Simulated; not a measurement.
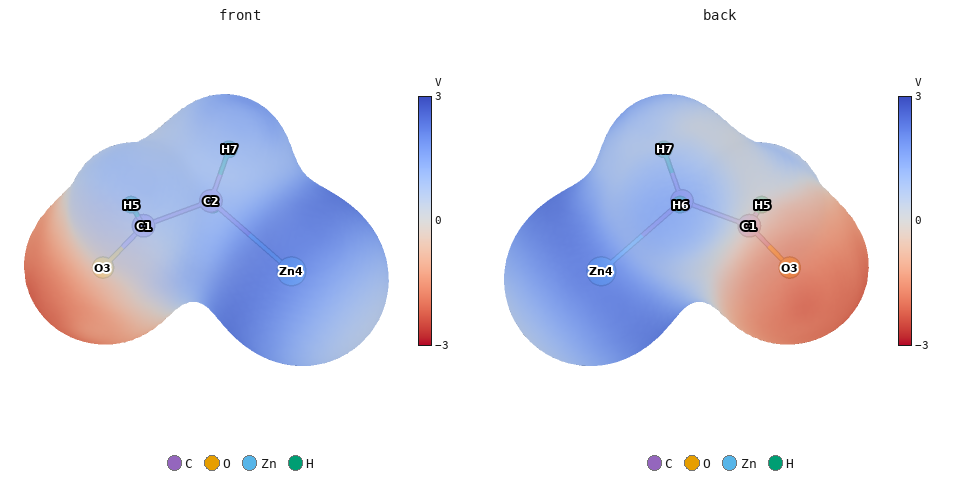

Figure. C2H3OZn (SMILES O=C[CH2][Zn]) (doublet). The molecular electrostatic potential painted on the density surface at 0.004 e/bohr³, seen from the front and from behind; the colour scale runs from red (negative) to blue (positive).

Geometry: PBE0-D3(BJ)/pcseg-1.

The calculation used isolated molecule in a Gaussian basis; Kohn-Sham density functional theory, functional PBE0.

```yaml
atoms:
  - { symbol: C, position_ang: [0.8747, 1.9008, -0.8635] }
  - { symbol: C, position_ang: [0.7278, 1.0186, 0.2906] }
  - { symbol: O, position_ang: [-0.0356, 2.4715, -1.4313] }
  - { symbol: Zn, position_ang: [0.8113, 2.1634, 2.0301] }
  - { symbol: H, position_ang: [1.9285, 2.0627, -1.1992] }
  - { symbol: H, position_ang: [-0.2696, 0.5697, 0.3656] }
  - { symbol: H, position_ang: [1.5365, 0.2893, 0.4130] }
```

**Which sites attract a positive test charge, and which a negative one?**

A positive charge is drawn to the negative regions and a negative charge to the positive ones. The most negative region (about −2.1 V) lies over O3, the most positive (about +2.3 V) over Zn4. O3 is a likely acceptor of a hydrogen bond.

Cost: the run behind this (7 atoms in its input) took 8.1 s (wall time) on 2 threads of Arm Neoverse V2. Launch command: `dft run input.yaml --threads 2 --pin off --max-ram 4350MiB --events-out events.jsonl --progress --plain --runs-dir runs`. The host was shared, and the program was a development build.
